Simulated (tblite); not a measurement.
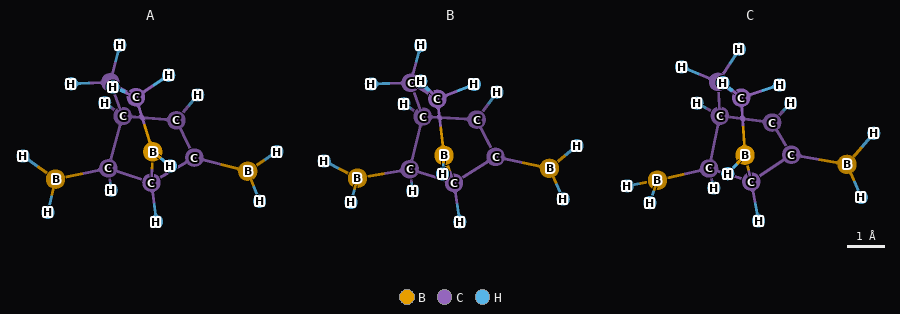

3 geometries from one relaxation of C$_{7}$H$_{13}$B$_{3}$, in shuffled order. Style: ball-and-stick. Shown at a tilt.

Level of theory: tblite 0.8.0, GFN2-xTB geometry optimisation, gas phase. 

Question: Put them in the order of the run, from the start to the converged end.

Answer: C, B, A. They are steps 0, 30, 119, at +25.7 kcal/mol, +1.09 kcal/mol relative to the last. The atom that moves furthest after the best rigid fit is an H atom (1.20 Å). By element the largest moves are H 1.20 Å, B 0.24 Å, C 0.22 Å. Some distances before and after: C–C 1.468 → 1.542 Å, C–C 1.491 → 1.543 Å, B–C 1.570 → 1.529 Å, C–C 1.312 → 1.348 Å. Among the angles between lasting bonds that change: C–C–H 116.8° → 107.2°, C–C–B 105.9° → 96.6°, C–C–C 117.6° → 109.2°. Among other motions, torsion angles change about B–C by about 20°. The energy falls by 25.7 kcal/mol in 119 geometry steps. Cost: 1.1 s on 1 thread of Arm Neoverse V1, with other jobs on the host.
